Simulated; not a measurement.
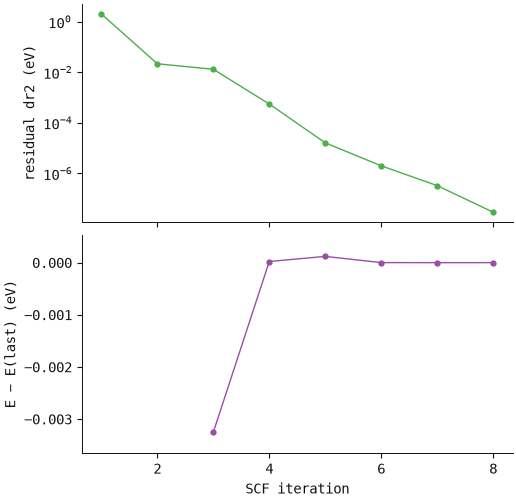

The plot shows the SCF iterations of a calculation: density residual dr2, Harris–Foulkes energy less its last value. The starting density is a sum of atomic densities corrected by a trained network. The first two energies lie far off the scale and aren't drawn.

SiPbCl2 (slab, 4 atoms in the cell), run with an electronic-structure code.

```
crystal:
  lattice:
    - [4.5672120326, 0.0, 0.0]
    - [-2.2836060163, 3.9553216447, 0.0]
    - [0.0, 0.0, 34.7333333376]
  atoms:
    - { symbol: Si, position: [0.3333333333, 0.6666666667, 0.4708040677] }
    - { symbol: Pb, position: [0.6666666667, 0.3333333333, 0.4504412566] }
    - { symbol: Cl, position: [0.3333333333, 0.6666666667, 0.5311921049] }
    - { symbol: Cl, position: [0.6666666667, 0.3333333333, 0.3800961598] }
  periodic: [true, true, false]
basis:
  ecutwfc: 420
kpoints:
  mp_grid: { grid: [12, 12, 1] }
hamiltonian:
  xc: pbe
  dispersion: d3bj
scf:
  occupations: { method: gaussian, width: 2.0 }
  max_iter: 50
output:
  forces: true
  eigenvalues: true
  stress: true
```

Command:
```bash
dft run input.yaml --threads 1 --pin off --max-ram 3072MiB --backend cpu --events-out ev --progress --plain --runs-dir out
```

> Was self-consistency reached?

The run converged; it took 8 iterations. The residual falls at every step.

> Is anything amiss with this input?

The input holds a fault (a smearing of electronvolts). The SCF closed all the same, which doesn't make the results meaningful for the real system.
